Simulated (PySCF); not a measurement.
**Al⁻: atomic calculation**

System: Al⁻, configuration 1s2 2s2 2p6 3s2 3p2, multiplicity 3.
Method: unrestricted TPSSh, ANO-RCC-VTZP, spin-free X2C-1e, Gaussian nucleus (PySCF).

## Key numbers

```
      quantity                                        value
       outcome  converged; a filled orbital lies above zero
  total energy                          −242.821673 hartree
          ⟨S²⟩                                        2.007
          ⟨L²⟩                                         2.02
SCF iterations                                            6
      hardware                    1 CPU thread, shared host
      CPU time                      1.3 s (integrals apart)
```

## Remarks

The highest filled orbital (3p, 2.16 eV) lies above zero. That is common for anions, where the functional's self-interaction leaves the outer electrons unbound; only the finite basis holds them, so such levels depend on it.

## The input
```python
from pyscf import gto, scf, dft, mp, cc
import basis_set_exchange as bse
mol = gto.M(atom="Al 0 0 0", charge=-1, spin=2, symmetry="D2h",
            basis=gto.basis.parse(bse.get_basis("ANO-RCC-VTZP", elements=["Al"], fmt="nwchem")),
            nucmod="G")
mf = dft.UKS(mol, xc="TPSSH").sfx2c1e()
mf.irrep_nelec = {'Ag': (3, 3), 'B1u': (2, 1), 'B2u': (2, 1), 'B3u': (1, 1)}
mf.kernel()
```

The script is an equivalent of what the driver set up; the driver started from orbitals of its own, so the log can be shorter than this script's would be, and it computed the properties (radii, ⟨L²⟩, response) afterwards. It held the occupations shell by shell, which the script's counts by irreducible representation don't always enforce.

## Output (extracts)
```
damping factor = 0
level_shift factor = 0
DIIS = <class 'pyscf.scf.diis.CDIIS'>
diis_start_cycle = 1
diis_space = 10
diis_damp = 0
SCF conv_tol = 1e-09
SCF conv_tol_grad = None
number electrons alpha = 8  beta = 6
XC functionals = TPSSH
    V. N. Staroverov, G. E. Scuseria, J. Tao, and J. P. Perdew.,  J. Chem. Phys. 119, 12129 (2003)
cycle= 1 E= -242.821522189141  delta_E= -0.00419  |g|= 0.00781  |ddm|= 0.0908
cycle= 2 E= -242.821659738325  delta_E= -0.000138  |g|= 0.00287  |ddm|= 0.022
cycle= 3 E= -242.82167193934  delta_E= -1.22e-05  |g|= 0.00174  |ddm|= 0.00721
cycle= 4 E= -242.821673406536  delta_E= -1.47e-06  |g|= 0.000178  |ddm|= 0.0021
cycle= 5 E= -242.821673454542  delta_E= -4.8e-08  |g|= 1.51e-05  |ddm|= 0.000453
cycle= 6 E= -242.82167345489  delta_E= -3.48e-10  |g|= 1.39e-06  |ddm|= 3.66e-05
converged SCF energy = -242.82167345489  <S^2> = 2.0070295  2S+1 = 3.0046827
```

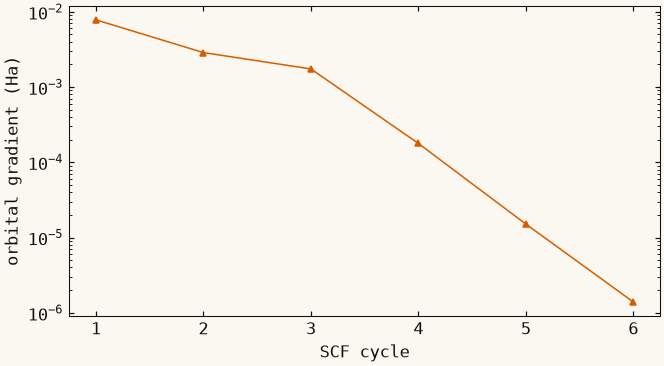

*Convergence: orbital gradient against the SCF cycle.*

The residual falls at every step. It goes from 0.0078 to 1.4×10⁻⁶ in 6 steps.

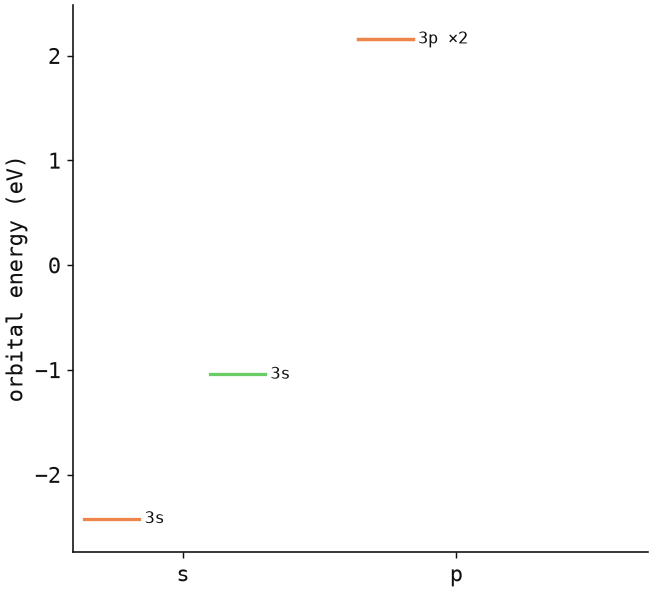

*Orbital energies of the mean field, from the top down to −2.42 eV, by angular momentum, α spin at the left of each column and β at the right; ×n counts the orbitals under one label.*

The highest filled orbital is 3p α at 2.16 eV, the lowest empty one p α at 3.16 eV. A filled level above zero isn't a property of the atom (see the remarks).
